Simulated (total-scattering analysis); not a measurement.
# Pair distribution function of liquid PbCl₂

Liquid PbCl₂ at 850 K, in a periodic box of 72 atoms; ab initio molecular dynamics, DFT, PBE, Gaussian and plane waves, DZVP-MOLOPT-SR basis, GTH potentials, 280 Ry, CSVR thermostat, no spin, fixed volume, run in CP2K. The density is 4.90 g/cm³. All curves are averages over 3.1 ps. That is long enough for bond lengths and angles, too short for slow changes of the network. How it was made: a classical melt of ZrO2 with the elements renamed and the cell rescaled, then run at 980 K with a minimal basis and set to 850 K at once.

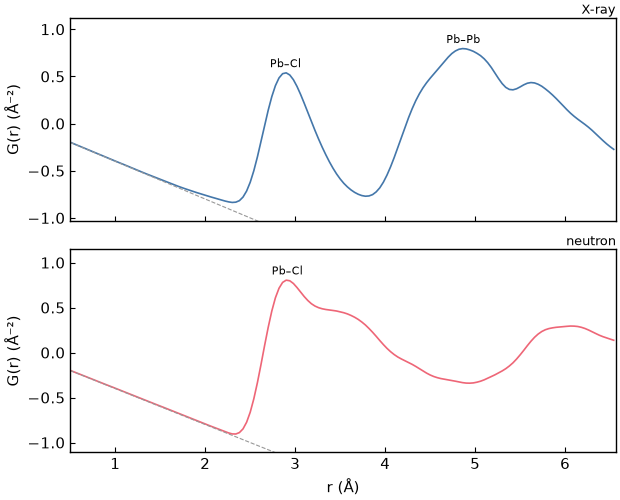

In the X-ray curve the peak at 2.89 Å comes mainly from Pb–Cl pairs and that at 4.87 Å from Pb–Pb pairs. In the neutron curve the peak at 2.91 Å comes mainly from Pb–Cl pairs. X-rays bring out Pb–Pb (50 % of their weight at Q = 0, 11 % for neutrons), neutrons Cl–Cl (45 % against 9 %). At small r no two atoms meet, and G(r) follows −4πρ₀r (dashed) with ρ₀ = 0.0318 atoms per Å³. Measured curves are checked by that slope. The curves include the broadening of a measurement up to Q = 20 Å⁻¹ with a Lorch window.

Unless a measurement is named, the values are calculated.

The run (CP2K, dynamics, PBE, PbCl2, 72 atoms, basis DZVP) took 2.1 h on 4 MPI ranks of Arm Neoverse V1, shared host.
